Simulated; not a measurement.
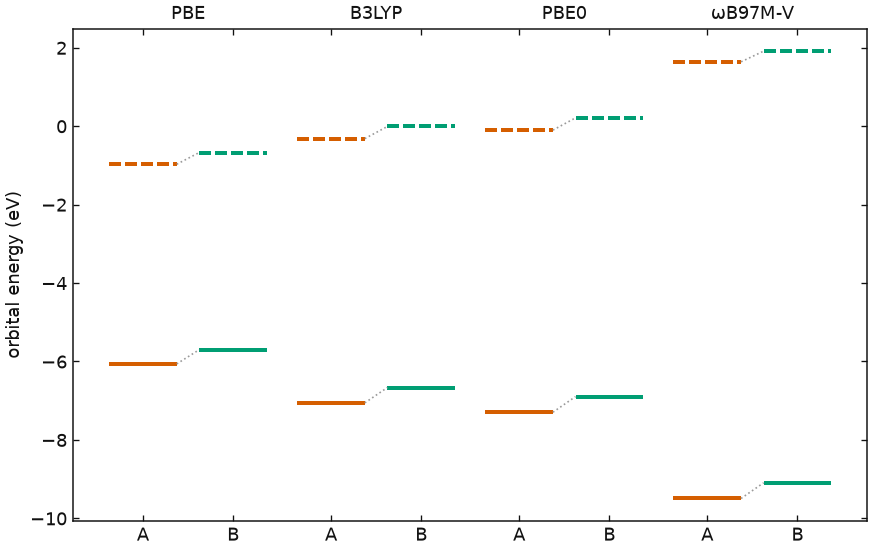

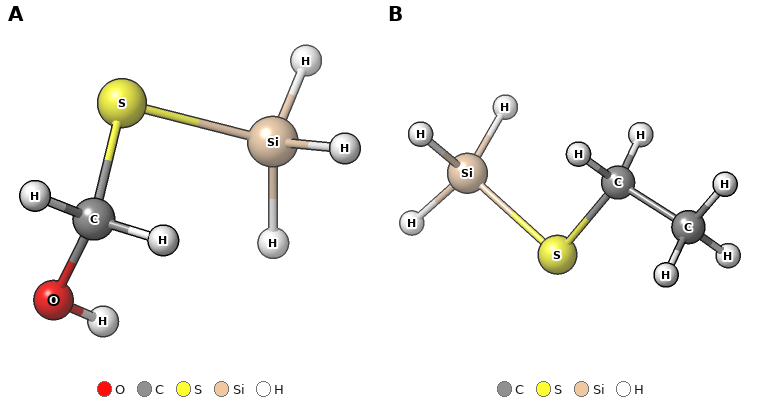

One change: A, CH₆OSSi (SMILES OCS[SiH3]), becomes B, C₂H₈SSi (SMILES CCS[SiH3]). OH on C is replaced by CH₃. HOMO (solid) and LUMO (dashed) computed in def2-TZVPP at PBE0-D4/def2-TZVP geometries, both minima by their frequencies, gas phase. Empty levels above zero depend strongly on the basis.

**What does the change do to HOMO and LUMO?**

PBE: the HOMO rises by 0.36 eV, the LUMO rises by 0.30 eV, and the separation goes from 5.09 to 5.03 eV. B3LYP: the HOMO rises by 0.39 eV, the LUMO rises by 0.31 eV, and the separation goes from 6.74 to 6.66 eV. PBE0: the HOMO rises by 0.40 eV, the LUMO rises by 0.31 eV, and the separation goes from 7.19 to 7.11 eV. ωB97M-V: the HOMO rises by 0.40 eV, the LUMO rises by 0.27 eV, and the separation goes from 11.13 to 11.01 eV.

**Do the functionals agree on the effect?**

They agree on the direction for both levels; the HOMO shift lies between 0.36 and 0.40 eV and the LUMO shift between 0.27 and 0.31 eV, while the separations themselves differ by up to 6.0 eV between functionals.

Note: one conformer of each flexible molecule.
